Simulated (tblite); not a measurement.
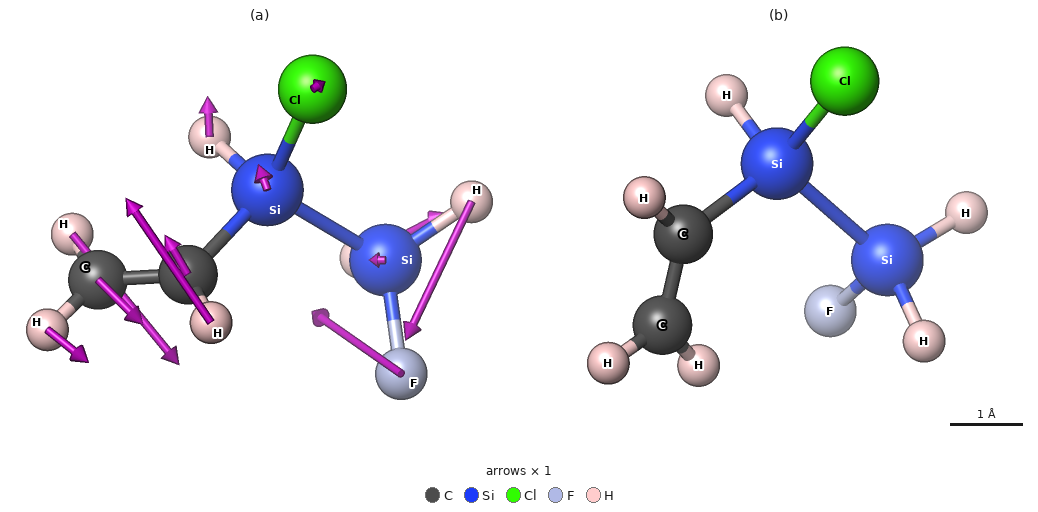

The structure of C2H6ClFSi2 before (left) and after (right) a relaxation, at one scale. The purple arrows give the displacements, at their true length.

The picture is a ball-and-stick view, seen at a tilt.

Computed with tblite, GFN2-xTB geometry optimisation, gas phase. 

Question: Describe what moved and what it gained.

Answer: The energy falls by 10.4 kcal/mol in 213 geometry steps. The largest move after the best rigid fit is that of an H atom, 2.39 Å. By element the largest moves are H 2.39 Å, F 2.30 Å, C 0.92 Å, Si 0.40 Å, Cl 0.24 Å. Some distances before and after: Si–Si 2.219 → 2.309 Å, C–Si 1.823 → 1.890 Å, F–Si 1.669 → 1.616 Å, Cl–Si 2.078 → 2.043 Å. Bond angles that change, for instance: F–Si–H 113.1° → 102.8°, Si–Si–H 108.1° → 116.7°, Si–Si–H 107.0° → 115.3°. Among other motions, groups turn about C–Si by about 100°, Si–Si by about 85°. Cost: 2.5 s on 1 thread of Arm Neoverse N1, on a shared host.
